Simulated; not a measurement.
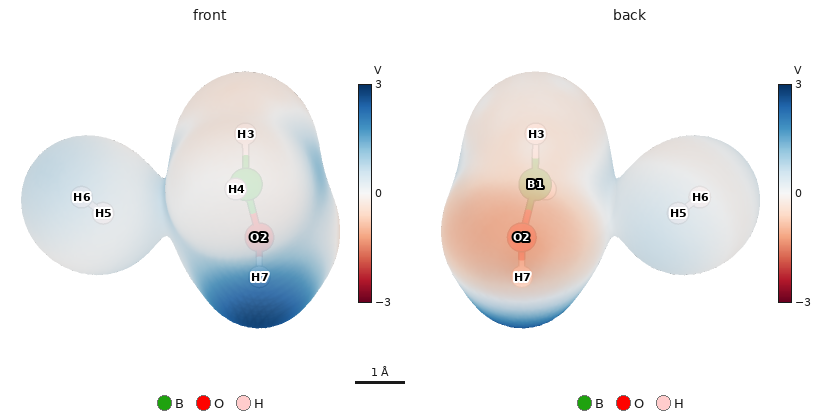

*BH$_{3}$O···H$_{2}$. The electrostatic potential painted on the density surface at 0.002 e/bohr³, seen from the front and from behind; the colour scale runs from red (negative) to blue (positive).*

Theory: RKS PBE/def2-TZVP.

```yaml
atoms:
  - { symbol: B, position_ang: [0.2121, 0.4203, -0.8895] }
  - { symbol: O, position_ang: [1.1049, -0.5788, -0.6570] }
  - { symbol: H, position_ang: [-0.7523, 0.1332, -1.5475] }
  - { symbol: H, position_ang: [0.4014, 1.5300, -0.4523] }
  - { symbol: H, position_ang: [-1.2039, -0.8873, 1.6952] }
  - { symbol: H, position_ang: [-1.6261, -0.3296, 1.9740] }
  - { symbol: H, position_ang: [1.8639, -0.2879, -0.1230] }
```

Q: Where is the surface potential most negative and most positive?

A: The most negative region (about −1.2 V) lies over O2, the most positive (about +2.8 V) over H7. O2 is a likely acceptor of a hydrogen bond.

Time and hardware: the PBE/def2-TZVP relaxation behind this (7 atoms in its input) took 6 s of wall time on 2 threads of AMD EPYC 7R43 (Zen 3), with a peak memory of 0.14 GiB. The host was shared, so the time is rough. The program was a development build.
